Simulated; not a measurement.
# Br on Ag(111): the work function

The potential energy of an electron, averaged over planes parallel to the surface, for a clean slab of Ag(111) and one with Br on its upper face (PBE). Zero is each slab's Fermi level.

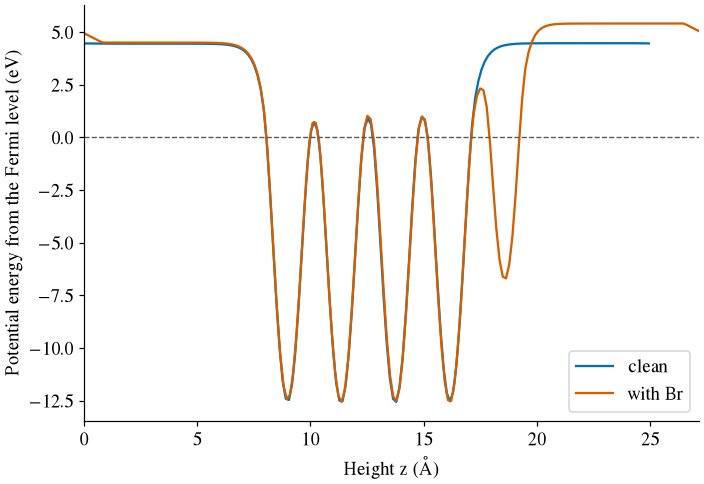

There is one Br atom to 14.5 Å² of surface. Br raises the work function of the covered face from 4.47 to 5.41 eV; the bare lower face of the same slab stays at 4.50 eV. A rise means that the layer carries a dipole with its negative end outwards, of 0.07 e Å for each adsorbate. The slopes at the cell's edges are the counter-step of the dipole correction.

Unless a measurement is named, the values are calculated.

Measured cost of the runs behind these results (PBE, cutoff 420 eV), all on 4 threads of Intel Xeon Platinum 8259CL at 2.50GHz (Skylake/Cascade Lake), shared host:

| run | formula | atoms | k-mesh | wall time |
| --- | --- | --- | --- | --- |
| relaxation of atoms | Ag | 4 | 12×12×1 | 22 s |
| relaxation of atoms and DOS | Ag8Br | 18 | 6×6×1 | 6.4 min |
